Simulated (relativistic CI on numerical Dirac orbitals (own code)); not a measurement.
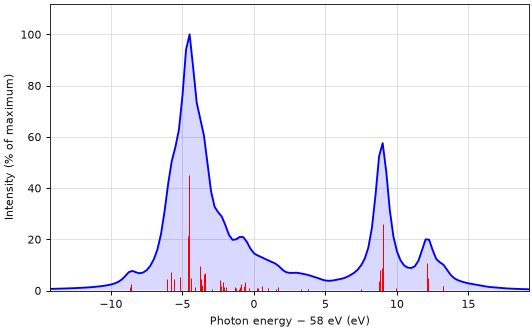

O₂,₃ X-ray absorption of Ir³⁺ (iridium, Z = 77), [Xe] 4f¹⁴ 5d⁶, in a field of D3d symmetry with 10Dq = 34,850, Dσ = 170, Dτ = −380 cm⁻¹. Sticks are the strongest transitions, on a scale of their own. Multiplet model: relativistic Dirac–Coulomb–Breit theory, one configuration a step, Slater integrals scaled by 0.8, 10 K, Voigt broadening (Lorentzian 1 eV, Gaussian 0.3 eV full widths), computed with a radial Dirac CI code.

Describe the spectrum.

The main maxima lie at 49.5 eV (8), 53.5 eV (100), 57.1 eV (21), 67.0 eV (58) and 70.1 eV (20), heights in % of the largest; the centroid is at 58.3 eV. The ground state has S = 0.18.

Caveat: free-ion energies, so absolute edge positions are off by a few eV from solids; core and valence shell share one n, so the strongest features autoionise and are far broader and can lie several eV off in experiment.
